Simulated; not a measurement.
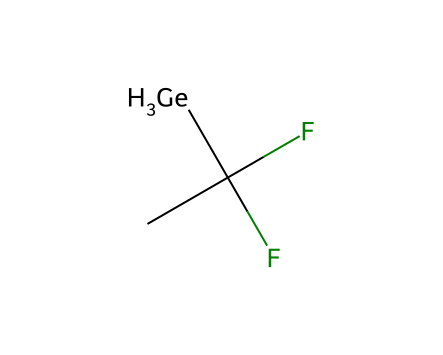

Skeletal drawing of a molecule.

> Write the SMILES.

C[C](F)(F)[GeH3]

> What is the molecular formula?

C2H6F2Ge.

> An optimisation with PBE0-D4/def2-TZVP gave a structure of which point group?

Cs.

More results for the same structure follow; atom numbers are the same in all pictures, views and colours differ. The geometry was computed by an optimisation with PBE0-D4/def2-TZVP. No frequency run is at hand to confirm it as a minimum.

### Geometry

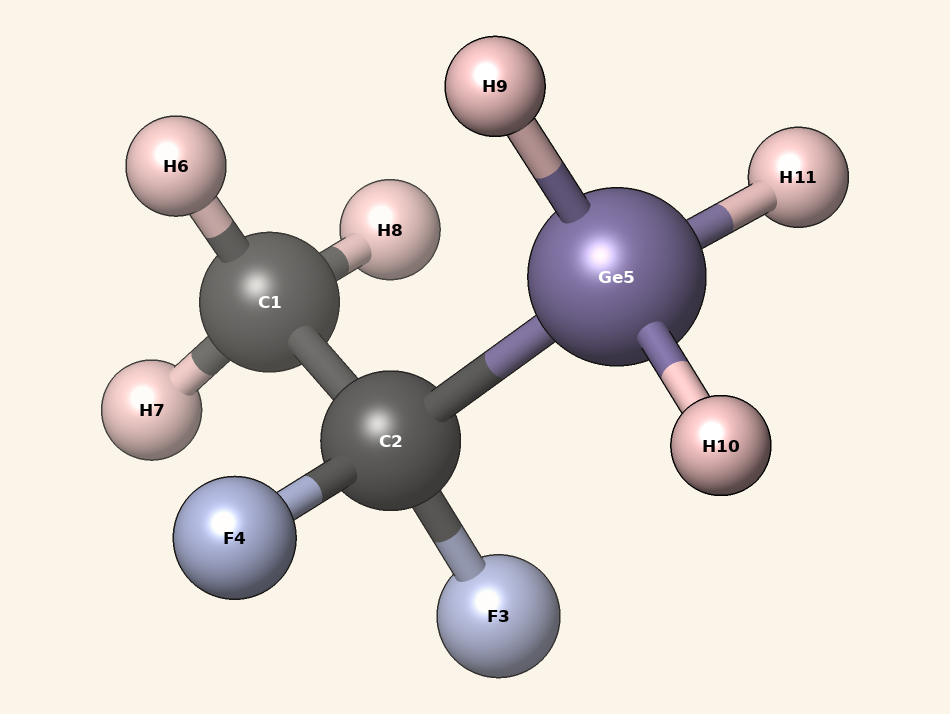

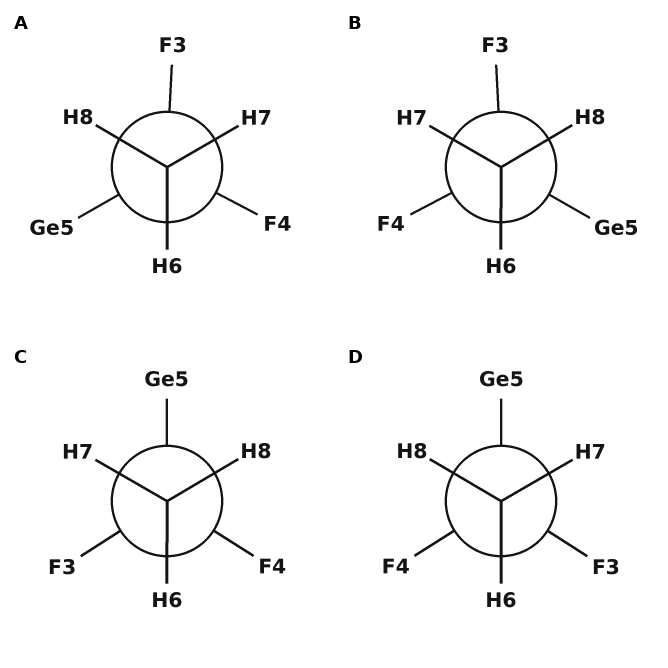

Depth is shown by fading: the farther an atom, the more it takes the colour of the background. Bonds that would overlap in a projection are set slightly apart. No frequency run is at hand to confirm it as a minimum.

> Which Newman projection shows the view along C1–C2, with C1 in front?

B. The torsion angle H6–C1–C2–Ge5 is −60°, synclinal (gauche).

### Levels of theory compared

No frequency run is at hand to confirm it as a minimum. Program: an electronic-structure code.

At this fixed geometry, give HOMO energy (eV), HOMO–LUMO gap (eV) at these levels: B3LYP-D4/def2-TZVPP; PBE-D4/def2-TZVPP; PBE0-D4/def2-TZVPP; r2SCAN-D4/def2-TZVPP; ωB97M-V/def2-TZVPP; ωB97X-V/def2-TZVPP.

```tsv
level	HOMO energy (eV)	HOMO–LUMO gap (eV)
B3LYP-D4/def2-TZVPP	−8.15	8.48
PBE-D4/def2-TZVPP	−6.90	6.71
PBE0-D4/def2-TZVPP	−8.34	8.95
r2SCAN-D4/def2-TZVPP	−7.20	7.41
ωB97M-V/def2-TZVPP	−10.58	12.84
ωB97X-V/def2-TZVPP	−10.70	13.26
```

### Charges

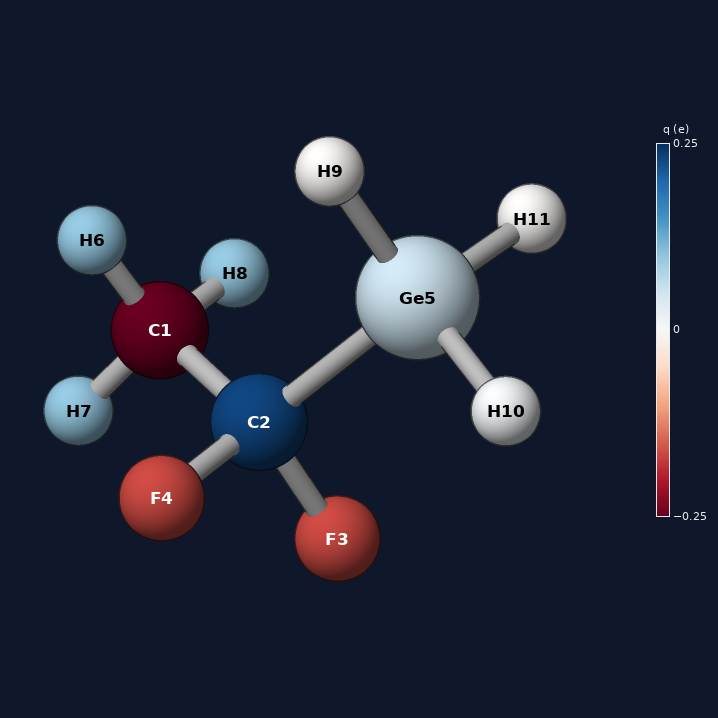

Atoms are coloured by their Mulliken charges. No frequency run is at hand to confirm it as a minimum. Level of theory: RKS PBE-D4/def2-TZVPP.

> Which atom carries the highest charge (most positive or least negative)?

C2 (0.23 e).

> And the lowest?

C1 (−0.25 e).

List the Mulliken charges.

| atom | value (e) |
| --- | --- |
| C1 | −0.25 |
| C2 | 0.23 |
| F3 | −0.17 |
| F4 | −0.17 |
| Ge5 | 0.05 |
| H6 | 0.10 |
| H7 | 0.10 |
| H8 | 0.10 |
| H9 | 0.00 |
| H10 | 0.01 |
| H11 | 0.00 |

### Dipole moment

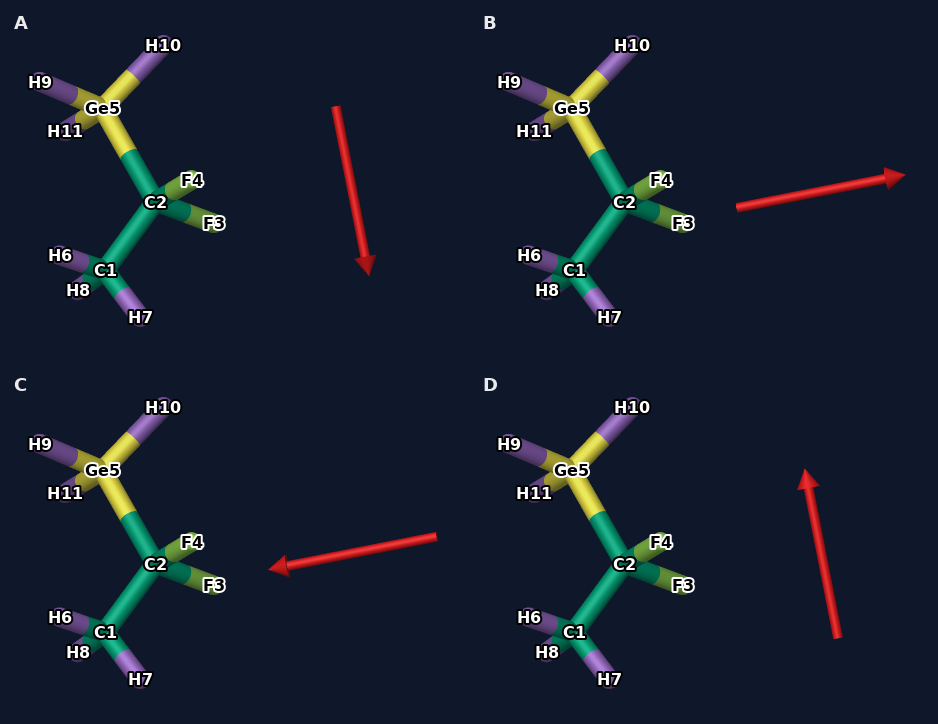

The same molecule four times, each with an arrow. No frequency run is at hand to confirm it as a minimum. Method: RKS r2SCAN-D4/def2-TZVPP.

> Which arrow points along the dipole moment, from the negative to the positive end?

C. The dipole moment is 1.94 D; it points from the side of F3, F4 to the side of H6, H8 (the outermost atoms at the two ends).

Mulliken values depend strongly on the basis set and can even reverse the polarity of a bond.

Wall times with 11 atoms in the input: PBE-D4/def2-TZVPP single point, 2.8 s; PBE0-D4/def2-TZVPP single point, 3.6 s; B3LYP-D4/def2-TZVPP single point, 5.5 s; r2SCAN-D4/def2-TZVPP single point, 6 s; wB97X-V/def2-TZVPP single point, 8.5 s; wB97M-V/def2-TZVPP single point, 13 s; PBE0-D4/def2-TZVP relaxation, 30 s. They ran on 4 threads of Arm Neoverse V2. Launch command: `dft run in.yaml --threads 4 --pin off --events-out ev --progress --plain --max-ram 10444MiB`. This isn't a like-for-like benchmark. The hosts were shared with other jobs. The program was a development build.
